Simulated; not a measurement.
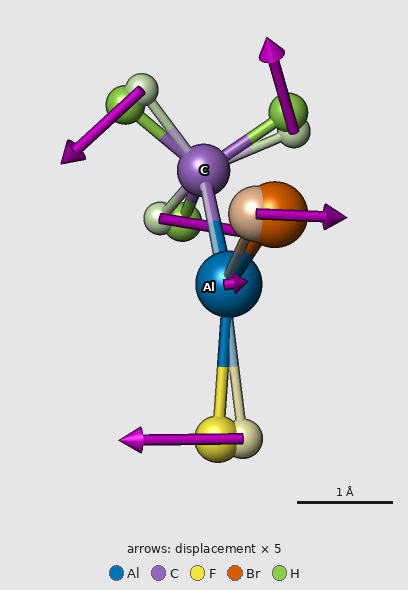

This is a relaxation of CH₃AlBrF. The starting structure is drawn faded, the final one solid; purple arrows show the displacements, magnified 5 times. The two geometries are superimposed by the best rigid fit.

The picture is a ball-and-stick view, seen from a free direction.

It is one of the separated products of a reaction.

All numbers below come from an electronic-structure code, RKS PBE0-D4/def2-TZVP. (force threshold 0.005 eV/Å; at most 200 steps)

Q: What did the optimiser do to the structure, and how much energy did it gain?

A: The atom that moves furthest after the best rigid fit is the F atom (0.27 Å). Largest moves by element: F 0.27 Å, H 0.25 Å, Br 0.20 Å, Al 0.05 Å, C 0.02 Å. Some distances before and after: Al–Br 2.256 → 2.247 Å, Al–F 1.649 → 1.645 Å. Among other motions, groups turn about Al–C by about 25°. Over 21 accepted moves (25 points after the start) the energy falls by 0.36 kcal/mol. The largest force component goes from 0.34 to 0.0014 eV/Å. The line search rejected the trial steps at points 10, 12, 16, 18 of the run, counted from 0. The forces were under the threshold at step 6 (counted from 0), but the run went on from there. The run took 61 s on 4 threads of Arm Neoverse V2, with other jobs on the host.
